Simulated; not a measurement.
# Binding across the interface in twisted 2H-MoTe2/1T-TiSe2 bilayer, 21.79° (42 atoms), part 2 of 3

How much energy holds the two parts of twisted 2H-MoTe2/1T-TiSe2 bilayer, 21.79° (42 atoms) together, how does it fall off with distance, and how much does it hang on the functional?

Kohn-Sham DFT, PBE+D3(BJ), PAW (set soft_2, large core), plane waves.

The cell: 7 Mo, 14 Te, 7 Ti and 14 Se. The main run has no spin polarisation. The levels lack spin–orbit coupling.

So far. Step 2 (Single point at the start): The r.m.s. force at the start is 0.12 eV/Å. Step 3 (Relaxation): The relaxation converged after 3 steps, 0.0774 eV below its start, with a largest force component of 0.027 eV/Å.

## Step 4: Single point at the relaxed geometry

The electronic structure is read at the final geometry, in a run of its own.

input.yaml

```yaml
crystal:
  lattice:
    - [9.3395, 0.0, 0.0]
    - [-4.66975, 8.08824, 0.0]
    - [0.0, 0.0, 26.04]
  atoms:
    - { symbol: Mo, position: [0.19029, 0.23993, 0.37666] }
    - { symbol: Te, position: [0.23919, 0.05024, 0.44556] }
    - { symbol: Te, position: [0.23919, 0.04907, 0.30755] }
    - { symbol: Mo, position: [0.3333, 0.66692, 0.37666] }
    - { symbol: Te, position: [0.38004, 0.47714, 0.44652] }
    - { symbol: Te, position: [0.38106, 0.47682, 0.30718] }
    [... 30 atom lines left out ...]
    - { symbol: Ti, position: [0.71435, 0.57113, 0.6322] }
    - { symbol: Se, position: [0.95153, 0.76082, 0.69218] }
    - { symbol: Se, position: [0.90407, 0.52354, 0.57312] }
    - { symbol: Ti, position: [0.85691, 0.28564, 0.63227] }
    - { symbol: Se, position: [0.0951, 0.47576, 0.69218] }
    - { symbol: Se, position: [0.05003, 0.23913, 0.57433] }
kpoints:
  mp_grid: { grid: [3, 3, 1] }
hamiltonian:
  xc: pbe
  dispersion: d3bj
  pseudopotentials: { kind: paw, core: large }
scf:
  occupations: { method: fermi_dirac, width: 0.05 }
output:
  forces: true
  populations: true
  dos:
    method: { smearing: { sigma: 0.08 } }
    de: 0.1
    projected:
      site_lists:
        Mo: [Mo]
        Se: [Se]
        Te: [Te]
        Ti: [Ti]
        layer_1: [0, 1, 2, 3, 4, 5, 6, 7, 8, 9, 10, 11, 12, 13, 14, 15, 16, 17, 18, 19, 20]
        layer_2: [21, 22, 23, 24, 25, 26, 27, 28, 29, 30, 31, 32, 33, 34, 35, 36, 37, 38, 39, 40, 41]
  eigenvalues: true
  write_density: true
  write_potential: true
  volumetric_format: npy
  elf: true
```

The run is started by

```
$ dft run input.yaml --threads 8 --pin off --max-ram 31232MiB --backend cpu --events-out ev --progress --plain --runs-dir out
```

Numbers of over 12 decimals in the logs are rounded to 6 here.

Log:

```text
[...]
Crystal: 42 atoms, lattice volume = 1967.065 Å³
Basis set: ecut = 420 eV, 38463 PW (Γ), exchange–correlation on 128×128×360 points (8 copies of the dense FFT grid, shifted against one another)
Bands: 217, of which v1, the nominal top of the filled ones, is band 175 counted from 1 (174 counted from 0)
Symmetry: 1 space group operations
[...]
k-points: 5 of 9 (time reversal used)
[...]
SCF iter   1: F=—  HF=-157570.477427 eV  |F-HF|=—  |Δ(HF+E_count)|=         —  Δρ=3.60e-2  dr2=1.13e2  ethr=3.10e-3  ⟨swp⟩=7.4  Hψ=5290  notcnv=0  defer=29
[...]
SCF iter  17: F=-157561.032745 eV  HF=-157561.032745 eV  |F-HF|=3.92e-8  |Δ(HF+E_count)|=   7.43e-8  Δρ=5.54e-7  dr2=6.51e-9  ethr=2.86e-11  ⟨swp⟩=11.0  Hψ=7184  notcnv=0
SCF 1 converged in 17 iterations: F = -157561.032745 eV  dr2 = 6.51e-9
[...]
SCF converged after 17 iterations
Free energy (F): -157561.032745 eV
[...]
Internal energy: -157560.953904 eV  (E = F + TS)
E sigma→0 (E₀):  -157560.993325 eV
Entropy (-TS):   -0.078841 eV (-1.877 meV/atom)
Fermi energy:    1.959241 eV
[...]
--- Forces (eV/Å), atoms counted from 1 ---
  atom   1  Mo    -0.00146670     0.00111613     0.00322514
  atom   2  Te     0.00130098     0.00105192    -0.00217449
  atom   3  Te    -0.00059645     0.00124192     0.00337753
  atom   4  Mo    -0.00055273    -0.00091225    -0.02426702
  atom   5  Te    -0.00025280     0.00246541    -0.01582025
  atom   6  Te    -0.00009653    -0.00203054     0.00492039
  atom   7  Mo     0.00213325    -0.00383537     0.01364160
  atom   8  Te    -0.00336482    -0.00234193    -0.01598938
  atom   9  Te     0.00153056     0.00107691     0.00460895
  atom  10  Mo    -0.00184826    -0.00337913     0.01739480
  atom  11  Te    -0.00217084    -0.00017578     0.00206913
  atom  12  Te    -0.00033425    -0.00058723     0.00582159
  atom  13  Mo     0.00078599    -0.00260489     0.00441640
  atom  14  Te    -0.00026398    -0.00232298    -0.00162870
[...]
atom  41  Se    -0.00189520     0.00530259    -0.00605660
  atom  42  Se     0.00366577     0.00161774    -0.00010566
  max |Σ_I F_I| component: 9.39e-6 eV/Å
--- Band table (eV; the first three rows and the last of 5) ---
[...]
--- Löwdin populations: 42 sites ---
  site symbol       q [e]
     0     Mo     14.0379
     1     Te      5.8515
     2     Te      5.8858
[...]
41     Se      6.3325
  spilling = 0.006934 (of n_electrons = 350.000000)
```

Elapsed: 3.4 min, on 8 threads of Arm Neoverse N1, shared host; peak memory 8.4 GiB; 27 min of CPU time.

Numbers from this run:

* free energy: -157561.0327 eV
* free energy per atom: -3751.4532 eV/atom
* SCF cycles: 17
* r.m.s. force component: 0.00587 eV/Å
* longest force: 0.02429 eV/Å
* Fermi energy: 1.959 eV
* levels partly filled by over 2 per cent: 7
* spilling of the projection: 0.006934

Löwdin charges by element (they lack the spilled electrons, 0.058 e an atom on average):

| element | coordination | atoms | mean charge (e) | spread | least | most |
| --- | --- | --- | --- | --- | --- | --- |
| Mo | all | 7 | -0.0374 | 9.0e-4 | -0.0388 | -0.0364 |
| Se | all | 14 | -0.325 | 0.0145 | -0.347 | -0.310 |
| Te | all | 14 | 0.130 | 0.0143 | 0.114 | 0.149 |
| Ti | all | 7 | 0.774 | 0.0014 | 0.772 | 0.776 |

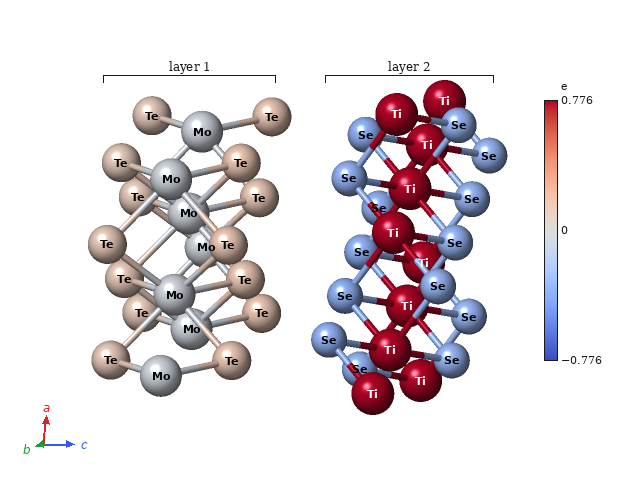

Atoms coloured by Löwdin charge. Some periodic images of atoms are drawn too.

By region:

| region | atoms | mean length of the force (eV/Å) |
| --- | --- | --- |
| layer 1 | 21 | 0.009 |
| layer 2 | 21 | 0.009 |

Density of states as counts of states in windows of 1 eV (from the Fermi level), total and the larger projections:

| from (eV) | to (eV) | total | layer 2 | layer 1 | Se p | Te p | Ti d | Mo d |
| --- | --- | --- | --- | --- | --- | --- | --- | --- |
| -18 | -14 | 0.0 | 0.0 | 0.0 | 0.0 | 0.0 | 0.0 | 0.0 |
| -14 | -13 | 4.2 | 4.2 | 0.0 | 0.1 | 0.0 | 0.0 | 0.0 |
| -13 | -12 | 26.5 | 23.6 | 2.9 | 0.4 | 0.2 | 1.4 | 0.0 |
| -12 | -11 | 9.6 | 0.1 | 9.5 | 0.0 | 0.5 | 0.0 | 0.4 |
| -11 | -10 | 15.6 | 0.1 | 15.5 | 0.0 | 0.5 | 0.0 | 1.7 |
| -10 | -6 | 0.0 | 0.0 | 0.0 | 0.0 | 0.0 | 0.0 | 0.0 |
| -6 | -5 | 6.2 | 1.4 | 4.7 | 1.0 | 3.4 | 0.2 | 0.7 |
| -5 | -4 | 31.7 | 15.9 | 15.4 | 12.4 | 10.6 | 2.1 | 3.9 |
| -4 | -3 | 30.9 | 14.4 | 16.2 | 10.9 | 10.3 | 2.6 | 4.3 |
| -3 | -2 | 50.0 | 29.7 | 19.8 | 20.3 | 11.1 | 8.6 | 8.0 |
| -2 | -1 | 39.1 | 16.1 | 22.4 | 13.3 | 11.9 | 2.3 | 9.8 |
| -1 | 0 | 23.8 | 5.4 | 18.0 | 3.7 | 7.6 | 1.6 | 9.9 |
| 0 | 1 | 14.3 | 13.6 | 0.4 | 2.4 | 0.1 | 11.0 | 0.3 |

The curve was stored every 0.10 eV, coarse against its broadening of 0.08 eV, so these counts are rough.

The stored curve holds about 238 of the 350 electrons; the rest, give or take the few that broadening carries across the Fermi level, lie in deeper levels below its range.

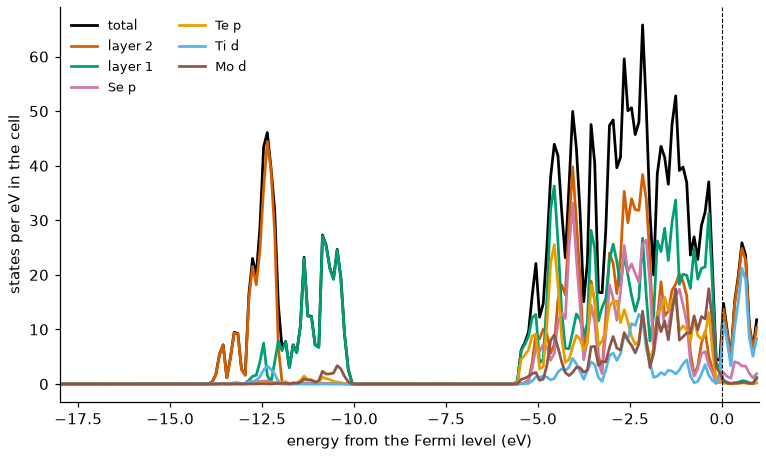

Total and projected density of states, with the broadening of the input.

The levels nearest the highest filled one (over half full), pooled over k-points and spins:

| level less the highest filled one (eV) | occupation |
| --- | --- |
| -0.213 | 2.00 |
| -0.213 | 2.00 |
| -0.171 | 1.99 |
| -0.171 | 1.99 |
| -0.171 | 1.99 |
| 0 | 1.74 |
| 0.157 | 0.445 |
| 0.158 | 0.443 |
| 0.158 | 0.442 |
| 0.177 | 0.325 |
| 0.177 | 0.325 |
| 0.177 | 0.324 |

Planar average of the electrostatic potential energy along the normal, with the Fermi level as zero, after a running mean with a triangular window 4 Å wide at its base:

| height (Å) | potential energy (eV) |
| --- | --- |
| 0.0 | 5.05 |
| 1.0 | 5.01 |
| 2.0 | 4.96 |
| 3.0 | 4.92 |
| 4.2 | 4.86 |
| 5.2 | 4.53 |
| 6.2 | 2.40 |
| 7.2 | -1.87 |
| 8.2 | -6.20 |
| 9.3 | -8.46 |
| 10.4 | -8.39 |
| 11.4 | -6.04 |
| 12.4 | -1.97 |
| 13.5 | -0.64 |
| 14.5 | -3.93 |
| 15.5 | -7.18 |
| 16.6 | -7.92 |
| 17.6 | -6.74 |
| 18.7 | -2.50 |
| 19.7 | 2.61 |
| 20.7 | 5.02 |
| 21.7 | 5.21 |
| 22.9 | 5.18 |
| 23.9 | 5.14 |
| 24.9 | 5.10 |
| 25.9 | 5.05 |

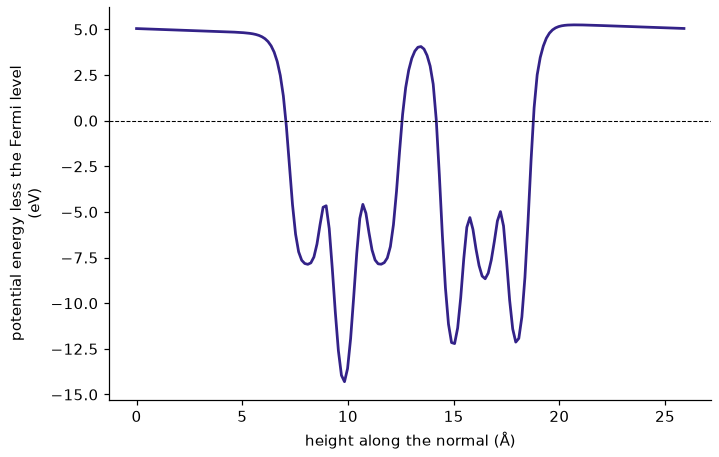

Planar average of the electrostatic potential energy; the dashed line is the Fermi level.

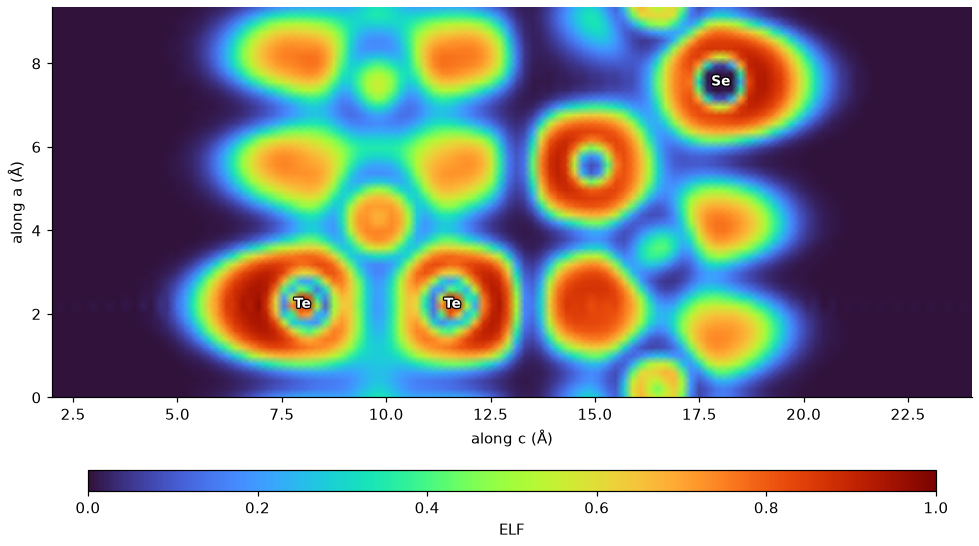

ELF in the ca plane at fractional y = 0.048, with atoms of Te and Se within 0.2 Å of it. It is the smooth field of the valence electrons, not physical close to the nuclei. The far vacuum is left out of the map.

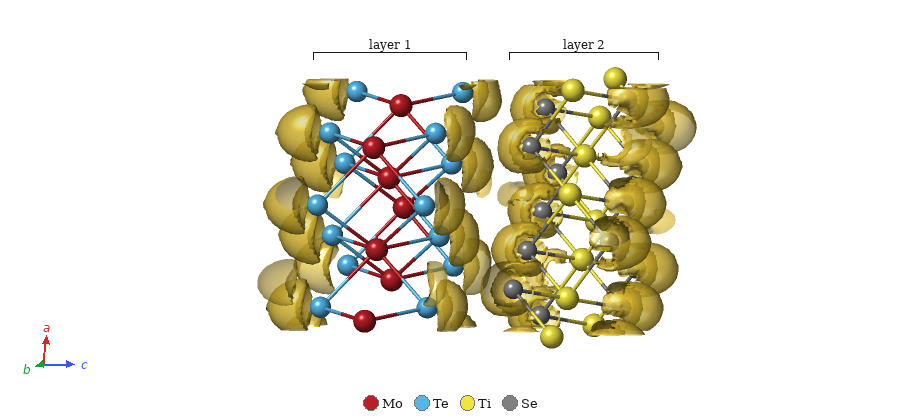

Surface of ELF = 0.85.

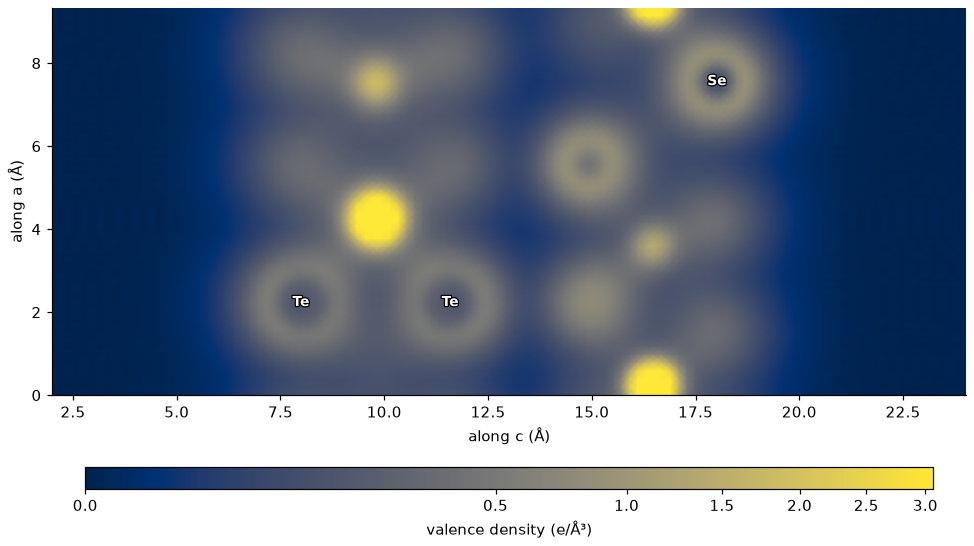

Valence density in the ca plane at fractional y = 0.048, with atoms of Te and Se within 0.2 Å of it. It is the smooth field of the valence electrons, not physical close to the nuclei. The colour scale is stretched toward low values. The far vacuum is left out of the map.

Levels near the Fermi energy are neither full nor empty under the smearing, so no gap is quoted. Mean Löwdin charges: Mo -0.04, Se -0.32, Te +0.13, Ti +0.77 e (they miss 0.69 % of the electrons, so they add up to more than the cell's charge). Just under the Fermi level the largest share is Mo d (52 % of the projected weight), just over it Ti d (75 % of the projected weight). The potential slopes across the vacuum by 0.041 eV/Å: the slab bears a dipole, and with periodic images along the normal there is no flat vacuum level to read.

## Step 5: The lower part alone

The lower part (layer 1) is solved alone, atoms held, in the same cell.

input.yaml

```yaml
crystal:
  lattice:
    - [9.3395, 0.0, 0.0]
    - [-4.66975, 8.08824, 0.0]
    - [0.0, 0.0, 26.04]
  atoms:
    - { symbol: Mo, position: [0.19029, 0.23993, 0.37666] }
    - { symbol: Te, position: [0.23919, 0.05024, 0.44556] }
    - { symbol: Te, position: [0.23919, 0.04907, 0.30755] }
    - { symbol: Mo, position: [0.3333, 0.66692, 0.37666] }
    - { symbol: Te, position: [0.38004, 0.47714, 0.44652] }
    - { symbol: Te, position: [0.38106, 0.47682, 0.30718] }
    [... 9 atom lines left out ...]
    - { symbol: Mo, position: [0.90437, 0.38245, 0.37698] }
    - { symbol: Te, position: [0.94995, 0.18941, 0.44555] }
    - { symbol: Te, position: [0.95115, 0.1906, 0.30754] }
    - { symbol: Mo, position: [0.04934, 0.80991, 0.37666] }
    - { symbol: Te, position: [0.09678, 0.62014, 0.44653] }
    - { symbol: Te, position: [0.09543, 0.61914, 0.30718] }
kpoints:
  mp_grid: { grid: [3, 3, 1] }
hamiltonian:
  xc: pbe
  dispersion: d3bj
  pseudopotentials: { kind: paw, core: large }
scf:
  occupations: { method: fermi_dirac, width: 0.05 }
output:
  forces: true
  eigenvalues: true
  write_density: true
  write_potential: true
  volumetric_format: npy
```

Log:

```text
[...]
Crystal: 21 atoms, lattice volume = 1967.065 Å³
Basis set: ecut = 420 eV, 38463 PW (Γ), exchange–correlation on 128×128×360 points (8 copies of the dense FFT grid, shifted against one another)
Bands: 112, of which v1, the nominal top of the filled ones, is band 91 counted from 1 (90 counted from 0)
Symmetry: 1 space group operations
[...]
k-points: 5 of 9 (time reversal used)
[...]
SCF iter   1: F=—  HF=-103941.023264 eV  |F-HF|=—  |Δ(HF+E_count)|=         —  Δρ=2.58e-2  dr2=1.75e1  ethr=3.10e-3  ⟨swp⟩=9.0  Hψ=2648  notcnv=0
[...]
SCF iter  15: F=—  HF=-103936.361848 eV  |F-HF|=—  |Δ(HF+E_count)|=  8.88e-10  Δρ=1.33e-6  dr2=1.16e-7  ethr=5.49e-11  ⟨swp⟩=22.6  Hψ=4601  notcnv=0
SCF iter  16: F=-103936.361848 eV  HF=-103936.361848 eV  |F-HF|=1.05e-9  |Δ(HF+E_count)|=   6.18e-9  Δρ=3.22e-7  dr2=4.99e-9  ethr=5.49e-11  ⟨swp⟩=9.8  Hψ=3582  notcnv=0
SCF 1 converged in 16 iterations: F = -103936.361848 eV  dr2 = 4.99e-9
[...]
SCF converged after 16 iterations
Free energy (F): -103936.361848 eV
[...]
Internal energy: -103936.361839 eV  (E = F + TS)
E sigma→0 (E₀):  -103936.361844 eV
Entropy (-TS):   -0.000009 eV (-0.000 meV/atom)
Fermi energy:    -0.379777 eV
[...]
Σ components = -103936.361848   (vs F -103936.361848, Δ=0.00e0)
--- Forces (eV/Å), atoms counted from 1 ---
  atom   1  Mo     0.02088682    -0.01490877    -0.01912073
  atom   2  Te     0.00184344    -0.08213099     0.10848412
  atom   3  Te     0.00092748     0.00250431     0.00081261
  atom   4  Mo    -0.00057984    -0.00078919     0.01953481
[...]
atom  21  Te    -0.00173109    -0.00157774     0.00573144
  max |Σ_I F_I| component: 2.31e-5 eV/Å
--- Band table (eV; the first three rows and the last of 5) ---
[...]
```

Wall time 66 s (8 threads); peak memory 4.7 GiB.

## Step 6: The upper part alone

The upper part (layer 2) is solved alone in the same way.

input.yaml, the sections that differ from step 5:

```yaml
crystal:
  lattice:
    - [9.3395, 0.0, 0.0]
    - [-4.66975, 8.08824, 0.0]
    - [0.0, 0.0, 26.04]
  atoms:
    - { symbol: Ti, position: [0.14249, 0.71298, 0.63292] }
    - { symbol: Se, position: [0.38075, 0.90488, 0.69216] }
    - { symbol: Se, position: [0.33325, 0.66655, 0.57307] }
    - { symbol: Ti, position: [0.99992, 1.0e-05, 0.63268] }
    - { symbol: Se, position: [0.23909, 0.19054, 0.69215] }
    - { symbol: Se, position: [0.189, 0.94971, 0.57431] }
    [... 9 atom lines left out ...]
    - { symbol: Ti, position: [0.71435, 0.57113, 0.6322] }
    - { symbol: Se, position: [0.95153, 0.76082, 0.69218] }
    - { symbol: Se, position: [0.90407, 0.52354, 0.57312] }
    - { symbol: Ti, position: [0.85691, 0.28564, 0.63227] }
    - { symbol: Se, position: [0.0951, 0.47576, 0.69218] }
    - { symbol: Se, position: [0.05003, 0.23913, 0.57433] }
# kpoints, hamiltonian, scf, output: as in step 5
```

Log:

```text
[...]
Crystal: 21 atoms, lattice volume = 1967.065 Å³
Basis set: ecut = 420 eV, 38463 PW (Γ), exchange–correlation on 128×128×360 points (8 copies of the dense FFT grid, shifted against one another)
Bands: 105, of which v1, the nominal top of the filled ones, is band 84 counted from 1 (83 counted from 0)
Symmetry: 1 space group operations
[...]
k-points: 5 of 9 (time reversal used)
[...]
SCF iter   1: F=—  HF=-53626.009628 eV  |F-HF|=—  |Δ(HF+E_count)|=         —  Δρ=2.44e-2  dr2=1.43e1  ethr=3.10e-3  ⟨swp⟩=8.0  Hψ=2599  notcnv=0
[...]
SCF iter  10: F=-53622.521443 eV  HF=-53622.521443 eV  |F-HF|=4.77e-8  |Δ(HF+E_count)|=   1.50e-7  Δρ=6.19e-7  dr2=1.15e-8  ethr=5.95e-11  ⟨swp⟩=14.6  Hψ=4514  notcnv=0
SCF 1 converged in 10 iterations: F = -53622.521443 eV  dr2 = 1.15e-8
[...]
SCF converged after 10 iterations
Free energy (F): -53622.521443 eV
[...]
Internal energy: -53622.460611 eV  (E = F + TS)
E sigma→0 (E₀):  -53622.491027 eV
Entropy (-TS):   -0.060832 eV (-2.897 meV/atom)
Fermi energy:    -2.227267 eV
[...]
--- Forces (eV/Å), atoms counted from 1 ---
  atom   1  Ti     0.00286108    -0.01202613     0.06280820
  atom   2  Se    -0.00832582     0.00400921    -0.02493753
  atom   3  Se    -0.00041798    -0.00123438     0.06932648
  atom   4  Ti     0.00308658    -0.00315068     0.17070357
  atom   5  Se    -0.00771610    -0.00756074    -0.03425278
  atom   6  Se    -0.00869378     0.08491965    -0.18140967
  atom   7  Ti     0.00453704     0.00744564     0.06509168
  atom   8  Se     0.00927504     0.00654135    -0.02290997
  atom   9  Se    -0.02718431     0.03206427    -0.00037401
  atom  10  Ti    -0.00658561     0.00648864     0.06705436
  atom  11  Se     0.00932561    -0.00406210    -0.03383976
  atom  12  Se     0.07722817    -0.03690950    -0.18252138
  atom  13  Ti     0.00621406     0.00336008     0.11606903
  atom  14  Se     0.00001136    -0.00015099    -0.04297728
[...]
atom  20  Se     0.00142757    -0.01003261    -0.02385933
  atom  21  Se    -0.07093453    -0.04777646    -0.18141306
  max |Σ_I F_I| component: 3.45e-5 eV/Å
--- Band table (eV; the first three rows and the last of 5) ---
[...]
```

It took 49 s on 8 threads; peak memory 4.5 GiB; 6.4 min of CPU time.

The whole (-157561.033 eV) less the lower (-103936.362 eV) and the upper part (-53622.521 eV) leaves -2.149 eV.

[end of part 2 of 3]

[Logs are printed without paths, hosts, clocks, repeated set-up lines and the standing remarks that a program may print on its own settings, such as how far it seeks lower states.]

[Hosts, paths, dates, database ids (printed as entryN), source tags and the programs' standing remarks are cut or masked in the printed files.]
